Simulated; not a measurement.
# Geometry relaxation, with input and output: C₁₈HN (part 3 of 3)

C₁₈HN (slab, 20 atoms in the cell); DFT PBE, scalar-relativistic, plane waves, PAW, PAW set soft_1, no spin polarisation; cutoff 420 eV, 2×2×1 k-mesh, Fermi–Dirac smearing of 0.02 eV. It belongs to a series of runs on one base structure; here: end point A relaxed.

Geometry of the input (Å; fractional positions):
```
7.3980  0.0000  0.0000
-3.6990  6.4069  0.0000
0.0000  0.0000  13.0000
C  0.0000  0.0000  0.0769
C  0.2222  0.1111  0.0769
C  0.0000  0.3333  0.0769
C  0.2222  0.4444  0.0769
C  -0.0000  0.6667  0.0769
C  0.2222  0.7778  0.0769
C  0.3333  0.0000  0.0769
C  0.5556  0.1111  0.0769
C  0.3333  0.3333  0.0769
C  0.5556  0.4444  0.0769
C  0.3333  0.6667  0.0769
C  0.5556  0.7778  0.0769
C  0.6667  0.0000  0.0769
C  0.8889  0.1111  0.0769
C  0.6667  0.3333  0.0769
C  0.8889  0.4444  0.0769
C  0.6667  0.6667  0.0769
C  0.8889  0.7778  0.0769
N  0.6002  0.8650  0.1846
H  0.5851  0.8541  0.2638
```

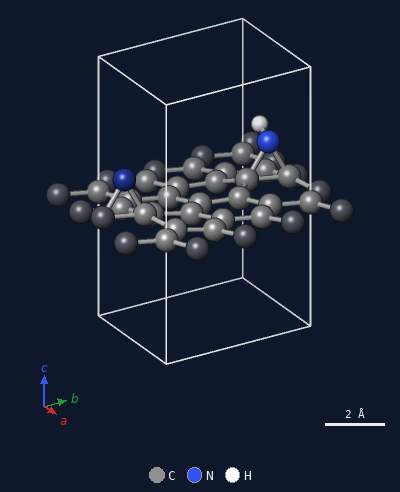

*The geometry at step 9 of the log (ball-and-stick view of the cell of the calculation, with the vacuum cut short, seen slightly off an axis; neighbours outside the cell are drawn fainter).*

**Trajectory as extended XYZ, continued**
```
20
Lattice="7.3980 0.0000 0.0000 -3.6990 6.4069 0.0000 0.0000 0.0000 13.0000" Properties=species:S:1:pos:R:3:forces:R:3 step=6 energy=-4913.79238
C     0.0129   -0.0037    0.9805    0.0450  -0.0256  -0.0263
C     1.2553    0.7021    0.9081   -0.0016  -0.0220   0.0284
C    -1.2000    2.1242    0.8985   -0.0078   0.0061  -0.0057
C     0.0185    2.8258    0.8962    0.0043  -0.0103  -0.0206
C    -2.4437    4.2420    0.9090    0.0002   0.0246   0.0054
C    -1.2012    4.9509    0.9691   -0.0700   0.0391  -0.0080
C     2.4975   -0.0064    0.9701   -0.0596  -0.0374  -0.0335
C     3.6929    0.7062    1.0081    0.1331  -0.0490   0.1122
C     1.2560    2.1100    0.8988   -0.0171   0.0178   0.0324
C     2.4985    2.8199    0.8971    0.0087   0.0210  -0.0048
C    -0.0056    4.2388    1.0074    0.1364   0.0335   0.1292
C     1.2602    4.8977    1.3567   -0.4656   0.3054   0.0078
C     4.9589    0.0468    1.3611   -0.4952  -0.1451  -0.1940
C     6.2236    0.7178    1.0209   -0.0710  -0.0931   0.0777
C     3.7170    2.1184    0.8962    0.0197   0.0404  -0.0216
C     4.9550    2.8343    0.8999   -0.0171  -0.0264   0.0304
C     2.5241    4.2273    1.0181   -0.0770   0.0784   0.1089
C     3.7118    4.9482    0.9786    0.0512   0.0301   0.0020
N     1.3026    5.6831    2.5712    1.3269  -0.1995   0.9458
H     0.6668    5.6788    3.3844   -0.4444   0.0112  -1.1684
20
Lattice="7.3980 0.0000 0.0000 -3.6990 6.4069 0.0000 0.0000 0.0000 13.0000" Properties=species:S:1:pos:R:3:forces:R:3 step=7 energy=-4914.03892
C     0.0159   -0.0049    0.9854    0.0414   0.0184  -0.0393
C     1.2580    0.7015    0.9135   -0.0380   0.0107   0.0208
C    -1.1974    2.1232    0.8984    0.0417  -0.0037   0.0063
C     0.0222    2.8270    0.9006    0.0043  -0.0030   0.0537
C    -2.4410    4.2410    0.9145   -0.0385   0.0156   0.0181
C    -1.1990    4.9511    0.9791    0.0196  -0.0416   0.0365
C     2.4998   -0.0082    0.9775    0.0234   0.0476   0.0343
C     3.6987    0.7020    1.0205    0.0186   0.0367   0.1959
C     1.2587    2.1100    0.9037    0.0017   0.0064   0.0194
C     2.5014    2.8208    0.9006    0.0163   0.0026   0.0046
C     0.0007    4.2422    1.0258   -0.0218  -0.0597   0.1840
C     1.2641    4.9030    1.3634   -0.0043   0.3429  -0.1489
C     4.9632    0.0424    1.3596    0.0076  -0.3090  -0.1889
C     6.2240    0.7149    1.0200    0.0116  -0.0099  -0.0646
C     3.7211    2.1170    0.8977   -0.0179   0.0019   0.0582
C     4.9577    2.8329    0.9022    0.0019   0.0115   0.0186
C     2.5237    4.2293    1.0250    0.0542  -0.0113  -0.0647
C     3.7146    4.9478    0.9869    0.0440  -0.0114  -0.0375
N     1.3858    5.6815    2.6086   -1.0088  -0.0164   1.2684
H     0.5288    5.6879    3.2469    0.8428  -0.0278  -1.3750
20
Lattice="7.3980 0.0000 0.0000 -3.6990 6.4069 0.0000 0.0000 0.0000 13.0000" Properties=species:S:1:pos:R:3:forces:R:3 step=8 energy=-4914.12674
C     0.0271   -0.0049    0.9840    0.0031   0.0193  -0.0176
C     1.2677    0.7031    0.9242    0.0295  -0.0055   0.0389
C    -1.1881    2.1216    0.9086    0.0177   0.0163   0.0315
C     0.0312    2.8260    0.9188   -0.0282   0.0253  -0.0243
C    -2.4315    4.2404    0.9269    0.0287   0.0223  -0.0064
C    -1.1900    4.9508    0.9952    0.0062  -0.0622  -0.0028
C     2.5093   -0.0071    0.9944    0.0037   0.0645  -0.0144
C     3.7082    0.7032    1.0372   -0.0104   0.0682  -0.0181
C     1.2683    2.1116    0.9162    0.0340  -0.0103   0.0370
C     2.5110    2.8225    0.9112   -0.0024  -0.0294   0.0174
C     0.0089    4.2407    1.0397   -0.0064  -0.0604   0.0149
C     1.2739    4.9095    1.3547   -0.0651   0.1728  -0.1793
C     4.9736    0.0349    1.3483   -0.0654  -0.1674  -0.1169
C     6.2336    0.7118    1.0154   -0.0174  -0.0514   0.0786
C     3.7305    2.1181    0.9165   -0.0472  -0.0359  -0.0100
C     4.9673    2.8323    0.9144    0.0329   0.0125   0.0487
C     2.5341    4.2322    1.0182   -0.0225   0.0596   0.1203
C     3.7259    4.9485    0.9849    0.0031  -0.0133  -0.0042
N     1.3475    5.6798    2.6197   -1.0930   0.0060   0.8337
H     0.3925    5.6874    3.1015    1.1984  -0.0300  -0.8319
20
Lattice="7.3980 0.0000 0.0000 -3.6990 6.4069 0.0000 0.0000 0.0000 13.0000" Properties=species:S:1:pos:R:3:forces:R:3 step=9 energy=-4914.16446
C     0.0291   -0.0047    0.9998    0.0077   0.0898  -0.0428
C     1.2711    0.7040    0.9323   -0.1079   0.0480  -0.0087
C    -1.1867    2.1225    0.9258    0.0360  -0.1102  -0.0131
C     0.0325    2.8272    0.9224    0.0117  -0.1295   0.0358
C    -2.4280    4.2418    0.9311   -0.1116  -0.0511   0.0085
C    -1.1890    4.9491    0.9741    0.0797   0.1168   0.0575
C     2.5100   -0.0036    0.9743    0.0767  -0.1148   0.0600
C     3.7078    0.7071    1.0196    0.1428  -0.1902   0.1272
C     1.2719    2.1129    0.9298   -0.0614  -0.0188  -0.0096
C     2.5119    2.8230    0.9269    0.0524   0.1169  -0.0104
C     0.0087    4.2383    1.0203    0.1387   0.1993   0.1259
C     1.2732    4.9183    1.3433   -0.0497  -0.0472  -0.0700
C     4.9725    0.0275    1.3417   -0.0732   0.0414  -0.0552
C     6.2348    0.7098    1.0343    0.0378   0.0489  -0.0091
C     3.7313    2.1184    0.9228    0.0173   0.1253   0.0321
C     4.9709    2.8329    0.9293   -0.0596   0.0125  -0.0130
C     2.5359    4.2357    1.0367    0.0328  -0.0502  -0.0245
C     3.7281    4.9504    1.0006    0.0125  -0.0934  -0.0521
N     1.3336    5.6770    2.6315   -0.3427  -0.0043  -0.0832
H     0.3815    5.6747    3.0333    0.1601   0.0121  -0.0610
20
Lattice="7.3980 0.0000 0.0000 -3.6990 6.4069 0.0000 0.0000 0.0000 13.0000" Properties=species:S:1:pos:R:3:forces:R:3 step=10 energy=-4914.17079
C     0.0304   -0.0039    0.9931    0.0331  -0.0025   0.0040
C     1.2720    0.7044    0.9366   -0.0153  -0.0024   0.0059
C    -1.1847    2.1205    0.9289    0.0176   0.0050   0.0139
C     0.0343    2.8252    0.9301   -0.0070  -0.0073  -0.0145
C    -2.4269    4.2410    0.9364   -0.0151   0.0017   0.0078
C    -1.1860    4.9503    0.9885   -0.0090   0.0030  -0.0099
C     2.5130   -0.0049    0.9885   -0.0097  -0.0040  -0.0096
C     3.7106    0.7060    1.0280   -0.0174   0.0015  -0.0284
C     1.2733    2.1127    0.9333   -0.0217  -0.0035   0.0032
C     2.5142    2.8248    0.9289    0.0170  -0.0015   0.0150
C     0.0117    4.2395    1.0283   -0.0165  -0.0028  -0.0306
C     1.2737    4.9182    1.3315   -0.0355  -0.0102   0.0461
C     4.9726    0.0275    1.3314   -0.0313   0.0072   0.0413
C     6.2366    0.7098    1.0302    0.0013   0.0045  -0.0075
C     3.7332    2.1201    0.9301   -0.0057   0.0115  -0.0170
C     4.9722    2.8326    0.9333   -0.0212   0.0044   0.0027
C     2.5377    4.2356    1.0304   -0.0024  -0.0036  -0.0078
C     3.7295    4.9492    0.9929    0.0340   0.0035   0.0076
N     1.3156    5.6767    2.6167    0.1520  -0.0033  -0.0195
H     0.3681    5.6768    3.0129   -0.0468  -0.0011  -0.0059
20
Lattice="7.3980 0.0000 0.0000 -3.6990 6.4069 0.0000 0.0000 0.0000 13.0000" Properties=species:S:1:pos:R:3:forces:R:3 step=11 energy=-4914.17142
C     0.0301   -0.0038    0.9928    0.0061  -0.0041   0.0007
C     1.2707    0.7047    0.9368   -0.0019   0.0006   0.0002
C    -1.1858    2.1207    0.9289    0.0035  -0.0010  -0.0033
C     0.0329    2.8254    0.9291    0.0027   0.0003   0.0000
C    -2.4283    4.2408    0.9370   -0.0021  -0.0008  -0.0020
C    -1.1874    4.9504    0.9884    0.0067  -0.0018   0.0011
C     2.5116   -0.0050    0.9883    0.0057   0.0026   0.0002
C     3.7095    0.7055    1.0280   -0.0049  -0.0010  -0.0006
C     1.2716    2.1129    0.9333   -0.0037   0.0003   0.0019
C     2.5132    2.8248    0.9290    0.0040   0.0007  -0.0035
C     0.0105    4.2399    1.0282   -0.0036   0.0016  -0.0001
C     1.2733    4.9178    1.3330   -0.0028  -0.0168  -0.0089
C     4.9723    0.0277    1.3328   -0.0015   0.0182  -0.0079
C     6.2359    0.7100    1.0288   -0.0007   0.0058  -0.0069
C     3.7319    2.1200    0.9290    0.0032  -0.0005   0.0001
C     4.9706    2.8326    0.9332   -0.0040  -0.0017   0.0026
C     2.5369    4.2355    1.0290   -0.0016  -0.0051  -0.0055
C     3.7291    4.9492    0.9928    0.0048   0.0049   0.0015
N     1.3252    5.6764    2.6163   -0.0264  -0.0013   0.0322
H     0.3770    5.6766    3.0154    0.0161  -0.0006  -0.0015
20
Lattice="7.3980 0.0000 0.0000 -3.6990 6.4069 0.0000 0.0000 0.0000 13.0000" Properties=species:S:1:pos:R:3:forces:R:3 step=12 energy=-4914.17144
C     0.0303   -0.0038    0.9927   -0.0006  -0.0010   0.0003
C     1.2708    0.7047    0.9366   -0.0008   0.0001  -0.0006
C    -1.1856    2.1207    0.9283   -0.0003  -0.0006  -0.0004
C     0.0330    2.8255    0.9287    0.0011  -0.0008  -0.0001
C    -2.4282    4.2409    0.9367   -0.0008  -0.0005  -0.0001
C    -1.1873    4.9505    0.9882    0.0003   0.0007  -0.0001
C     2.5118   -0.0049    0.9882   -0.0002  -0.0007   0.0002
C     3.7095    0.7056    1.0279    0.0012  -0.0016   0.0031
C     1.2717    2.1129    0.9330   -0.0006   0.0002  -0.0007
C     2.5134    2.8248    0.9283    0.0002   0.0011  -0.0002
C     0.0105    4.2399    1.0280    0.0012   0.0015   0.0025
C     1.2732    4.9176    1.3335    0.0018   0.0020   0.0002
C     4.9722    0.0280    1.3334    0.0019  -0.0028   0.0012
C     6.2359    0.7100    1.0285   -0.0031  -0.0021   0.0039
C     3.7320    2.1201    0.9286    0.0014   0.0010  -0.0001
C     4.9707    2.8326    0.9330   -0.0005  -0.0004  -0.0008
C     2.5370    4.2355    1.0287   -0.0029   0.0019   0.0030
C     3.7293    4.9493    0.9928   -0.0013   0.0009  -0.0002
N     1.3244    5.6762    2.6179    0.0007   0.0009  -0.0089
H     0.3766    5.6762    3.0169    0.0012   0.0002  -0.0021
```

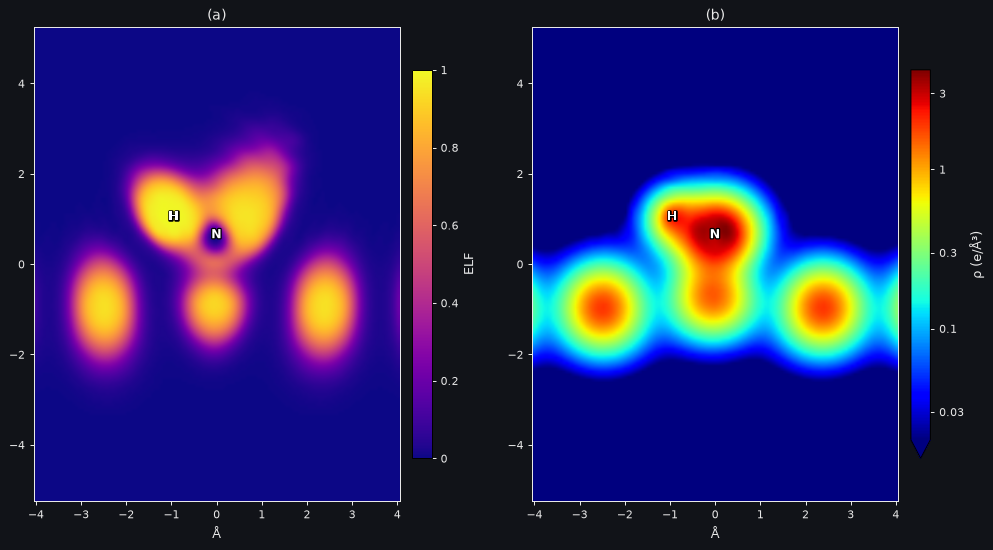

*(a) ELF; (b) valence pseudo-density on the (010) plane of the calculation cell, a cut from vacuum to vacuum.*

The section cuts through N and H sites. N–H (1.03 Å): ρ at the midpoint is about 2.9 e/Å³, with its minimum of 2.3 e/Å³ about 0.7 Å from N; the ELF climbs to about 1 towards the hydrogen, as it does in any bond to H; a covalent bond by its length. The density dies away to nearly zero in the vacuum. The plotted fields are those of the smooth pseudo-waves, so they aren't physical inside the PAW spheres.

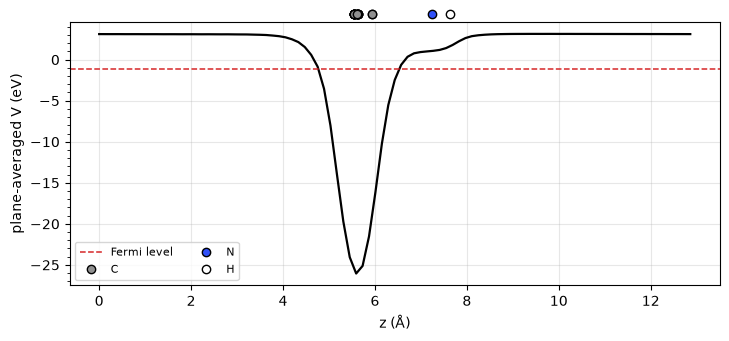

*Plane average of the electrostatic potential (local pseudopotential plus Hartree) felt by an electron across the slab. Circles mark the heights of the atoms.*

The vacuum level lies 4.3 eV above the Fermi level. The outermost nuclei are 2.1 Å apart, in 2 atomic planes; the rest of the cell's height, 10.9 Å, is vacuum.

**Results in brief**

- outcome: converged
- electrons treated: 78
- free energy: −4914.1714 eV
- Fermi energy: −1.169 eV
- final volume: 616.17 Å³
- largest force (length of the vector) at the end: 0.009 eV/Å
- hardware: 1 thread of Intel Xeon (Sapphire Rapids), 192 GiB of memory available, shared host
- wall time: 77 s
- peak memory: 0.73 GiB

**Notes**

The program warns: the exchange-correlation potential is rough where the density is thin. The k-point mesh may be coarse for a cell of this size, so the results may not be converged.
